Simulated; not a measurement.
# How methods differ on BNH6 (B(NH3)H3)

The species is BNH6 (8 atoms), meant as a singlet with charge 0. SMILES: `[H]B([H])([H])<-N`. Geometry: relaxed at GFN2-xTB.

```xyz
8

B    -0.0022    0.0030   -0.8307
N     0.0021   -0.0030    0.8280
H    -0.9561    0.0344    1.1535
H     0.5158    0.8072    1.1527
H     0.4496   -0.8541    1.1461
H     1.1434   -0.0321   -1.1528
H    -0.5450    1.0152   -1.1449
H    -0.6076   -0.9705   -1.1519
```

Quantity: the energy change with the B1–H7 bond stretched from 1.191 to 1.786 Å, in eV. The values are calculated.

| level | kind | program | value (eV) | less FCI/STO-3G | CPU time (all runs) |
| --- | --- | --- | --- | --- | --- |
| SVWN5/STO-3G (restricted) | LDA | unnamed code | 2.53 | +0.09 | 1.5 s |
| BLYP/STO-3G (restricted) | GGA | unnamed code | 2.35 | -0.09 | 2.4 s |
| BHLYP/STO-3G (restricted) | global hybrid | unnamed code | 2.87 | +0.43 | 2.3 s |
| r2SCAN0/STO-3G (restricted) | hybrid meta-GGA | unnamed code | 2.78 | +0.34 | 4.8 s |
| wB97X/STO-3G (restricted) | range-separated hybrid | unnamed code | 2.72 | +0.28 | 11 s |
| B2PLYP/STO-3G (restricted) | double hybrid | unnamed code | 2.68 | +0.24 | 3.5 s |
| MP2/STO-3G (restricted) | perturbation theory | unnamed code | 2.76 | +0.32 | 0.16 s |
| FCI/STO-3G | exact in the basis | unnamed code | 2.44 | 0.00 | 1.9 min |

FCI/STO-3G is exact within its basis and frozen core, so for wave-function methods in that basis the difference is their error; functionals converge differently with the basis, so for them it is only a difference. The first shape isn't each level's own minimum. The values span 2.35 to 2.87 eV. All rows use very small basis sets, so none should be taken for the real molecule's value. Times are those of the runs behind each value, whatever else they computed, on shared processors: orders of magnitude only.

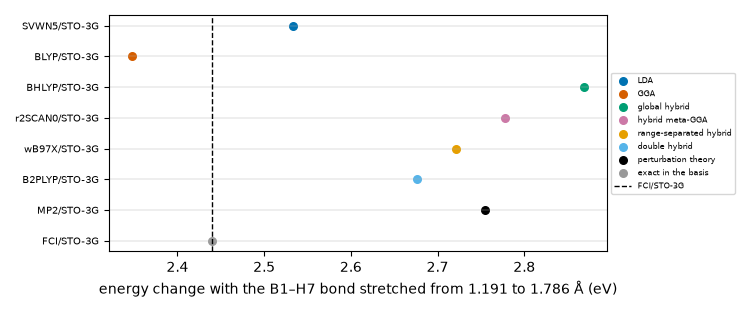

The values of the table, level by level.

Hardware for the timed runs behind this: one thread of Arm Neoverse V1. The hosts were shared, and the program was a development build.
